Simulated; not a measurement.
**Single-point calculation of TaTlO₃**

The run: single-point calculation of TaTlO₃ (Pm-3m, 5 atoms in the cell). Method and program: DFT PBEsol, scalar-relativistic, plane waves, PAW, no spin polarisation.

Figures and captions count atoms from 1; the log counts them from 0 in places.

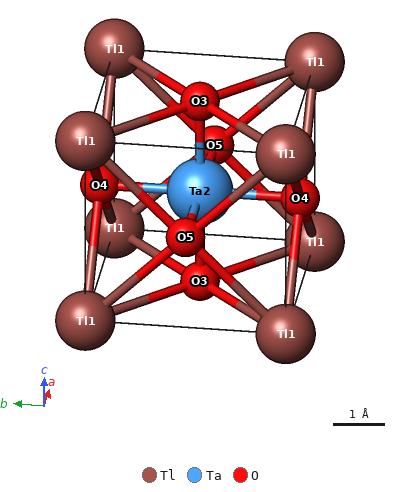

Figure 1. The input geometry (ball-and-stick view of the cell of the calculation, seen at an oblique angle; atoms are numbered from 1 in the order of the input).

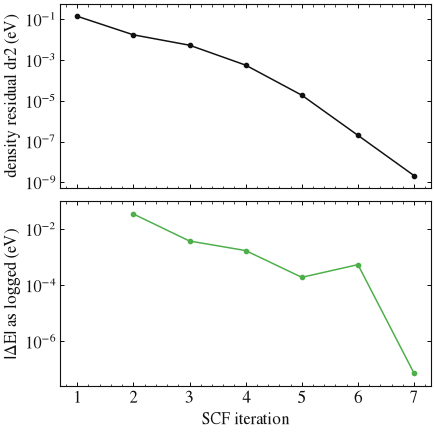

Figure 2. Convergence of the self-consistent field: density residual dr2 and size of the energy change against the SCF iteration. The residual falls at every step.

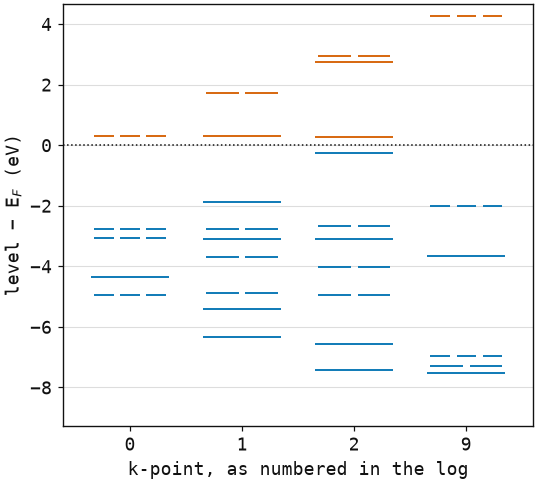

Figure 3. Kohn–Sham levels near the Fermi level (dotted) at the few k-points that the log prints; levels within 0.02 eV of each other stand side by side. Among these points the highest filled and lowest empty levels are 0.54 eV apart, which is the gap on the mesh.

These pictures come from the run below.

## The input
```yaml
crystal:
  lattice:
    - [4.0054547124, 0.0, 0.0]
    - [0.0, 4.0054547124, 0.0]
    - [0.0, 0.0, 4.0054547124]
  atoms:
    - { symbol: Tl, position: [0.0, 0.0, 0.0] }
    - { symbol: Ta, position: [0.5, 0.5, 0.5] }
    - { symbol: O, position: [0.5, 0.5, 0.0] }
    - { symbol: O, position: [0.5, 0.0, 0.5] }
    - { symbol: O, position: [0.0, 0.5, 0.5] }
basis:
  ecutwfc: 420
kpoints:
  mp_grid: { grid: [4, 4, 4] }
hamiltonian:
  xc: pbesol
scf:
  occupations: { method: gaussian, width: 0.05 }
output:
  forces: true
  stress: true
  eigenvalues: true
```

Command:
```bash
dft run input.yaml --threads 1 --pin off --max-ram 1228MiB --backend cpu --events-out ev --progress --plain --runs-dir out
```

## The program's output
```
Engine: dft, x86_64-unknown-linux-gnu
Pseudopotentials: kind: paw
Pseudopotential: Tl, paw, valence charge 13, recommended cutoff 420 eV (normal), Tl.paw
Pseudopotential: Ta, paw, valence charge 13, recommended cutoff 420 eV (normal), Ta.paw
Pseudopotential: O, paw, valence charge 6, recommended cutoff 420 eV (normal), O.paw
Functional definition: PBEsol
  exchange = pbesol_x
  correlation = pbesol_c
Crystal: 5 atoms, lattice volume = 64.262 Å³
Basis set: ecut = 420 eV, 1237 PW (Γ), exchange–correlation on 54×54×54 points (8 copies of the dense FFT grid, shifted against one another)
Bands: 27, of which v1, the nominal top of the filled ones, is band 22 counted from 1 (21 counted from 0)
Symmetry: 48 space group operations
Space group: Pm-3m (ITA 221), of the structure as read, at distance tolerance 4.0e-5 Å
k-points: 10 of 64
Non-local potential: Tl, projectors of the file, l = 0: 2, l = 1: 2, l = 2: 2, l = 3: 1
Non-local potential: Ta, projectors of the file, l = 0: 3, l = 1: 2, l = 2: 2, l = 3: 1
Non-local potential: O, projectors of the file, l = 0: 2, l = 1: 2, l = 2: 1
PAW form: soft (Blöchl's): semilocal exchange-correlation on the pseudo side does not see the compensation charge
PAW frozen core: Tl, regenerated for the run's functional, and the local potential with it (the file was generated under x = pbe(κ = 0.804, μ = 0.2195149727645171), c = pbe(β = 0.06672455060314922))
PAW frozen core: Ta, regenerated for the run's functional, and the local potential with it (the file was generated under x = pbe(κ = 0.804, μ = 0.2195149727645171), c = pbe(β = 0.06672455060314922))
PAW frozen core: O, regenerated for the run's functional, and the local potential with it (the file was generated under x = pbe(κ = 0.804, μ = 0.2195149727645171), c = pbe(β = 0.06672455060314922))
PAW one-centre angular grid: Tl, 590 points (default); XC on 64 Gauss nodes
PAW one-centre angular grid: Ta, 590 points (default); XC on 64 Gauss nodes
PAW one-centre angular grid: O, 110 points (default); XC on 64 Gauss nodes
Initial density: superposition of atomic densities (neutral atoms: chi_scale 0, normalization atom), corrected by the library's trained network
Initial wavefunctions: pseudopotential atomic-orbital guess
Functional: x = pbesol(κ = 0.804, μ = 0.12345679012345678), c = pbesol(β = 0.046)
SCF iter   1: F=—  HF=-22788.131795 eV  |F-HF|=—  |Δ(HF+E_count)|=         —  Δρ=1.59e-2  dr2=1.41e-1  ethr=1.77e-3  ⟨swp⟩=5.7  Hψ=1208  notcnv=0
preconditioner: auto → Resta (q_TF=auto, 2.561 Å⁻¹)  ε∞=6.5  [insulator: Δε(μ)=0.543 eV  Ē_g=11.881 eV  σ=0.050 eV  W_gap=1.00  n_scr=18 (ndim 8)  ℏωp=27.8 eV  f_vac=0.000  D(μ)=0.00/eV (n_scr^D=0)  ε∞_Penn≈6.5]
SCF iter   2: F=—  HF=-22788.097461 eV  |F-HF|=—  |Δ(HF+E_count)|=   3.43e-2  Δρ=4.30e-3  dr2=1.73e-2  ethr=3.20e-4  ⟨swp⟩=2.0  Hψ=474  notcnv=0  defer=10
SCF iter   3: F=—  HF=-22788.093725 eV  |F-HF|=—  |Δ(HF+E_count)|=   3.74e-3  Δρ=2.04e-3  dr2=5.35e-3  ethr=3.93e-5  ⟨swp⟩=1.9  Hψ=338  notcnv=0  defer=10
SCF iter   4: F=—  HF=-22788.092013 eV  |F-HF|=—  |Δ(HF+E_count)|=   1.71e-3  Δρ=6.44e-4  dr2=5.62e-4  ethr=1.21e-5  ⟨swp⟩=2.1  Hψ=352  notcnv=0  defer=10
SCF iter   5: F=—  HF=-22788.091822 eV  |F-HF|=—  |Δ(HF+E_count)|=   1.91e-4  Δρ=1.12e-4  dr2=1.88e-5  ethr=1.28e-6  ⟨swp⟩=2.1  Hψ=361  notcnv=0  defer=10
SCF iter   6: F=—  HF=-22788.092362 eV  |F-HF|=—  |Δ(HF+E_count)|=   5.40e-4  Δρ=1.88e-5  dr2=2.01e-7  ethr=4.28e-8  ⟨swp⟩=2.0  Hψ=433  notcnv=0  defer=9
SCF iter   7: F=-22788.092363 eV  HF=-22788.092363 eV  |F-HF|=1.18e-9  |Δ(HF+E_count)|=   7.30e-8  Δρ=2.47e-6  dr2=2.11e-9  ethr=2.27e-10  ⟨swp⟩=7.9  Hψ=1148  notcnv=0
SCF 1 converged in 7 iterations: F = -22788.092363 eV  dr2 = 2.11e-9
  greatest PAW one-centre occupation: 1.000 electrons in one spin orbital (limit 2), on the Ta atom at site 1 (counted from 0), in its partial waves of l = 0
SCF converged after 7 iterations
Free energy (F): -22788.092363 eV
Harris-Foulkes:  -22788.092363 eV  (|F-HF|=1.18e-9)
Internal energy: -22788.092363 eV  (E = F + TS)
E sigma→0 (E₀):  -22788.092363 eV
Fermi energy:    12.299303 eV
--- Per-component energies (eV) ---
  E_band       = -113.230506
  E_kinetic    = 1220.742023
  E_local      = -2348.094326  (includes V_loc(G=0)·N_el)
  E_nonlocal   = 481.629501
  E_hartree    = 825.585283
  E_xc         = -665.934693
  E_vxc        = -628.182035  (∫ρ·V_xc dr)
  E_paw        = -18743.631926  (= ΣΔE_a)
  E_vpaw       = -490.502916  (= ΣTr[D̂ρ^β])
  E_aug_tail   = 0.007415  (compensation charges beyond the density's cutoff)
  E_ewald      = -3558.753413
  E_core_change = 0.357775  (= ΣΔE_core)
  E_smearing   = -0.000000  (= −TS)
  E_closure    = -0.000000  (closes the sum)
  Σ components = -22788.092363   (vs F -22788.092363, Δ=0.00e0)
--- Forces (eV/Å), atoms counted from 1 ---
  atom   1  Tl    -0.00000000    -0.00000000    -0.00000000
  atom   2  Ta     0.00000000    -0.00000000     0.00000000
  atom   3  O      0.00000000    -0.00000000    -0.00000000
  atom   4  O      0.00000000    -0.00000000     0.00000000
  atom   5  O      0.00000000    -0.00000000     0.00000000
  max |Σ_I F_I| component: 1.27e-28 eV/Å
--- Stress (GPa, compression-positive) ---
        4.609981       0.000000       0.000000
        0.000000       4.609981       0.000000
        0.000000      -0.000000       4.609981
  P = ⅓ Tr σ = 4.6100 GPa (46.100 kbar)
--- Band table (eV; the first three rows and the last of 10) ---
  k-point 0: bands = ["-57.1377", "-23.6567", "-23.6567", "-23.6567", "-7.2977", "-6.3946", "-6.3946", "2.2511", "2.2511", "2.2996", "2.2996", "2.2996", "7.3534", "7.3534", "7.3534", "7.9310", "9.2173", "9.2173", "9.2173", "9.5249", "9.5249", "9.5249", "12.6053", "12.6053", "12.6053", "17.0179", "17.0179"]
  k-point 1: bands = ["-57.1375", "-23.6993", "-23.6550", "-23.6550", "-7.0750", "-6.3750", "-6.0699", "2.1695", "2.2219", "2.2219", "2.3083", "2.3207", "5.9649", "6.8925", "7.4002", "7.4002", "8.6167", "8.6167", "9.2112", "9.5158", "9.5158", "10.4230", "12.5881", "14.0065", "14.0065", "17.0355", "17.1346"]
  k-point 2: bands = ["-57.1373", "-23.7412", "-23.6533", "-23.6533", "-6.9278", "-6.3553", "-5.5902", "2.0887", "2.1480", "2.1480", "2.3171", "2.3930", "4.8858", "5.7291", "7.3376", "7.3376", "8.2889", "8.2889", "9.2066", "9.6155", "9.6155", "12.0281", "12.5707", "15.0408", "15.2280", "15.2280", "17.0507"]
  k-point 9: bands = ["-57.1367", "-23.7333", "-23.7333", "-23.7333", "-5.5098", "-5.5098", "-5.5098", "2.3708", "2.3708", "2.3708", "2.4280", "2.4280", "4.7820", "5.0121", "5.0121", "5.3435", "5.3435", "5.3435", "8.6459", "10.2905", "10.2905", "10.2905", "16.5772", "16.5772", "16.5772", "18.8563", "18.8563"]
```

## Summary

| quantity | value |
| --- | --- |
| outcome | converged |
| space group (tolerance 0.01 Å) | Pm-3m (221) |
| electrons treated | 44 |
| free energy | −22788.0924 eV |
| Fermi energy | 12.299 eV |
| gap on the k-point mesh | 0.54 eV |
| pressure | 4.61 GPa |
| largest force (length of the vector) | under 0.001 eV/Å |
| hardware | 1 thread of Intel Xeon (Granite Rapids), 64 GiB of memory available, shared host |
| wall time | 1.2 s |
| peak memory | 0.49 GiB |

Spin–orbit coupling is left out, which matters for Ta and Tl.
